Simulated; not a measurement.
ZrH₂SClF₃: several calculations on one system

## 1. Relaxation

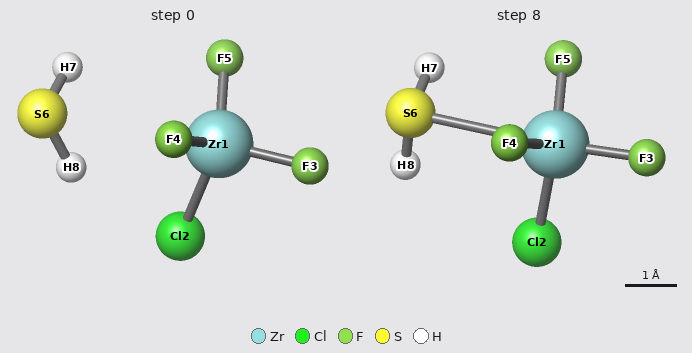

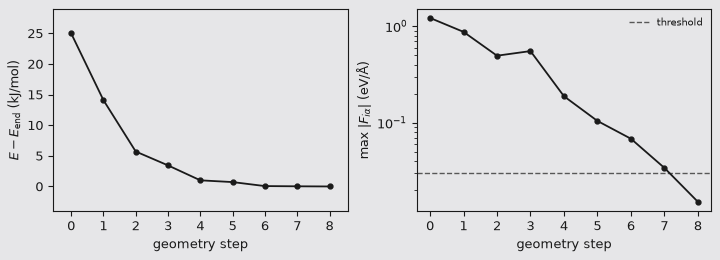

First and last geometry of a relaxation of ZrH2SClF3, with the history of the run. A ball-and-stick model, seen at a tilt.

The run was meant to prepare an end point of a later path (reaction) calculation, from a guessed geometry; whether the relaxed structure still is that end point isn't judged here.

These are results of an electronic-structure code, RKS PBE/def2-SVP, not measurements. (no spin polarisation; force threshold 0.03 eV/Å; at most 50 steps)

**Read the history and describe the run.**

It converged. Over 8 geometry steps the energy falls by 25.0 kJ/mol. Largest force component: 1.2 eV/Å at the start, 0.015 eV/Å at the end. The largest move after the best rigid fit is that of S6, 0.50 Å. Largest moves by element: S 0.50 Å, H 0.35 Å, F 0.24 Å, Cl 0.24 Å, Zr 0.23 Å. Some distances before and after: Zr1–S6 3.741 → 3.041 Å, Zr1–Cl2 2.483 → 2.386 Å, S6–H8 1.386 → 1.362 Å, Zr1–F5 1.902 → 1.918 Å. New bonds form, among them: Zr1–S6 (3.74 → 3.04 Å). Bond angles that change, for instance: F3–Zr1–F5 104.9° → 100.3°, Cl2–Zr1–F3 105.4° → 101.5°, Cl2–Zr1–F5 113.0° → 116.9°.

```json
{"step": "0", "E − E(0), kJ/mol": "0.00", "largest force component, eV/Å": "1.2186"}
{"step": "1", "E − E(0), kJ/mol": "-10.91", "largest force component, eV/Å": "0.8741"}
{"step": "2", "E − E(0), kJ/mol": "-19.30", "largest force component, eV/Å": "0.4953"}
{"step": "3", "E − E(0), kJ/mol": "-21.57", "largest force component, eV/Å": "0.5529"}
{"step": "4", "E − E(0), kJ/mol": "-24.01", "largest force component, eV/Å": "0.1885"}
{"step": "5", "E − E(0), kJ/mol": "-24.30", "largest force component, eV/Å": "0.1045"}
{"step": "6", "E − E(0), kJ/mol": "-24.95", "largest force component, eV/Å": "0.0684"}
{"step": "7", "E − E(0), kJ/mol": "-24.98", "largest force component, eV/Å": "0.0341"}
{"step": "8", "E − E(0), kJ/mol": "-25.01", "largest force component, eV/Å": "0.0152"}
```

Limits of the set-up: the start holds two separate molecules, 2.6 Å apart at their closest, whose relative position is a soft coordinate and is computed without a dispersion correction.

## 2. Relaxation

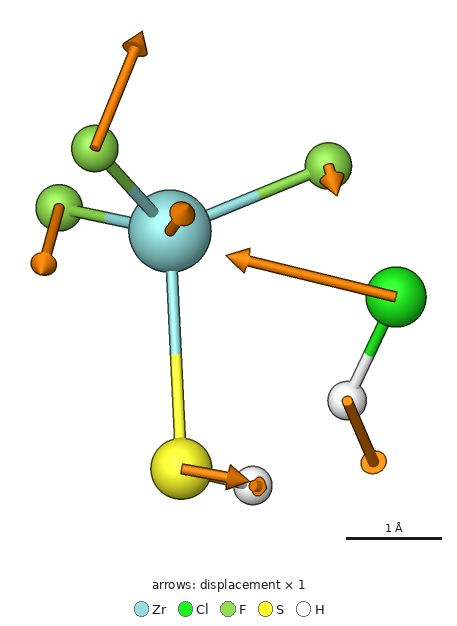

A relaxation of ZrH₂SClF₃. The starting structure is drawn; orange arrows show the displacements, at their true length. The two geometries are superimposed by the best rigid fit.

The picture is a ball-and-stick view, seen from a free direction.

The run was meant to prepare an end point of a later path (reaction) calculation, from a guessed geometry; whether the relaxed structure still is that end point isn't judged here.

Method: RKS PBE/def2-SVP.

The input:
```yaml
crystal:
  periodic: [false, false, false]
  atoms:
    - { symbol: Zr, position_ang: [-0.612625, -0.062484, -0.499091] }
    - { symbol: Cl, position_ang: [-0.06709, 0.932065, 3.038643] }
    - { symbol: F, position_ang: [0.731795, -1.25017, 0.138813] }
    - { symbol: F, position_ang: [-0.143892, 1.776493, -0.621182] }
    - { symbol: F, position_ang: [-0.968332, -0.675556, -2.262617] }
    - { symbol: S, position_ang: [-2.776621, -0.342314, 0.789947] }
    - { symbol: H, position_ang: [-2.632196, -1.701639, 0.808508] }
    - { symbol: H, position_ang: [-1.291139, 0.450805, 2.767081] }
basis:
  gaussian: { orbitals: def2-SVP }
hamiltonian:
  xc: pbe
relax:
  f_tol: 0.03
  max_steps: 50
```

Run as
```bash
dft run input.yaml --threads 4 --pin off --max-ram 5120MiB --backend cpu --events-out ev --progress --plain --runs-dir out
```

Q: What happened in the run?

A: The energy falls by 22.8 kcal/mol in 33 accepted moves (36 points after the start). The largest force component goes from 0.76 to 0.021 eV/Å. The line search rejected the trial steps at points 15, 19, 24 of the run, counted from 0. The atom that moves furthest after the best rigid fit is Cl2 (1.87 Å). By element the largest moves are Cl 1.87 Å, H 1.72 Å, F 1.53 Å, Zr 0.75 Å, S 0.74 Å. Near-neighbour distances that change, for instance: Cl2–H8 1.343 → 3.618 Å, Zr1–Cl2 3.715 → 2.383 Å, S6–H8 2.597 → 1.362 Å, Zr1–S6 2.534 → 2.989 Å. New bonds form, among them: S6–H8 (2.60 → 1.36 Å), Zr1–Cl2 (3.72 → 2.38 Å). Bonds break, among them: Cl2–H8 (1.34 → 3.62 Å). Bond angles that change, for instance: F4–Zr1–S6 110.5° → 177.5°, F3–Zr1–S6 111.3° → 79.8°, F5–Zr1–S6 106.1° → 76.9°. The run took 69 s on 4 threads of Arm Neoverse V1, with other jobs on the host, peak memory 0.18 GiB.

Limits of the set-up: the start holds two separate molecules, 2.6 Å apart at their closest, whose relative position is a soft coordinate and is computed without a dispersion correction.

## 3. Path

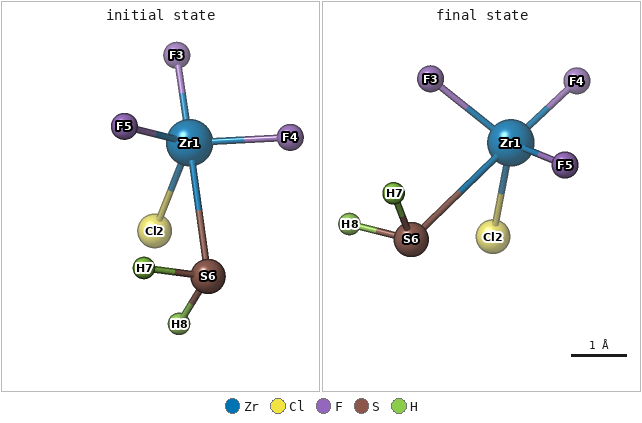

The two relaxed end points of a path for ZrH2SClF3. Style: ball-and-stick. Shown from a free direction.

The calculation used RKS PBE/def2-SVP.

Settings: 9 movable images; climbing image; force threshold 0.05 eV/Å; iteration limit 60.

Start:
```xyz
8

Zr    0.0210    0.0498    0.0424
Cl    0.3639   -0.0502    2.4016
F     1.8072   -0.0795   -0.6076
F    -0.5009    1.7436   -0.6723
F    -0.7574   -1.4947   -0.7876
S    -2.8931    0.1689    0.9034
H    -3.1367   -1.1484    0.6541
H    -2.6640   -0.0623    2.2262
```

End:
```xyz
8

Zr   -0.1794    0.4380   -0.0194
Cl   -0.2340    1.8567    1.8946
F     0.3376   -1.3789    0.3082
F     1.3526    1.0864   -0.9504
F    -1.5331    0.6748   -1.3550
S    -2.6468   -0.5787    1.3272
H    -2.8180   -1.7250    0.6074
H    -2.0390   -1.2461    2.3475
```

Predict the minimum-energy path and its barrier.

Forward barrier 0.235 eV, backward barrier 0.253 eV, with image 5 at the top; the reaction energy is −0.018 eV. No bond forms or breaks between the ends. Among the angles between lasting bonds that change up to the highest image: F3–Zr1–S6 176.1° → 128.9°, F4–Zr1–S6 79.0° → 121.4°. The band converged in 17 iterations. The largest component of the band force went from 34 to 0.038 eV/Å. The climbing image converged on the top of the path. Its vibrational analysis gives one imaginary mode (48i cm⁻¹), as a transition state must have.

Energies of the converged images:

```json
{"image": "0", "path (Å)": "0.00", "E (eV)": "0.000"}
{"image": "1", "path (Å)": "0.47", "E (eV)": "0.021"}
{"image": "2", "path (Å)": "0.95", "E (eV)": "0.088"}
{"image": "3", "path (Å)": "1.42", "E (eV)": "0.163"}
{"image": "4", "path (Å)": "1.89", "E (eV)": "0.217"}
{"image": "5", "path (Å)": "2.37", "E (eV)": "0.235"}
{"image": "6", "path (Å)": "2.90", "E (eV)": "0.214"}
{"image": "7", "path (Å)": "3.44", "E (eV)": "0.156"}
{"image": "8", "path (Å)": "3.97", "E (eV)": "0.078"}
{"image": "9", "path (Å)": "4.50", "E (eV)": "0.009"}
{"image": "10", "path (Å)": "5.04", "E (eV)": "-0.018"}
```

The geometry at the top of the path:

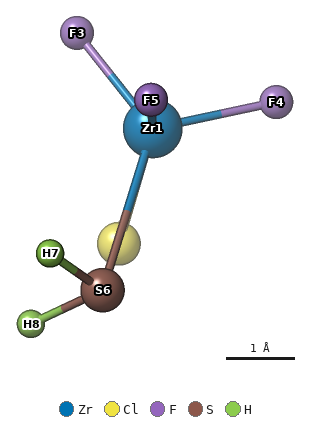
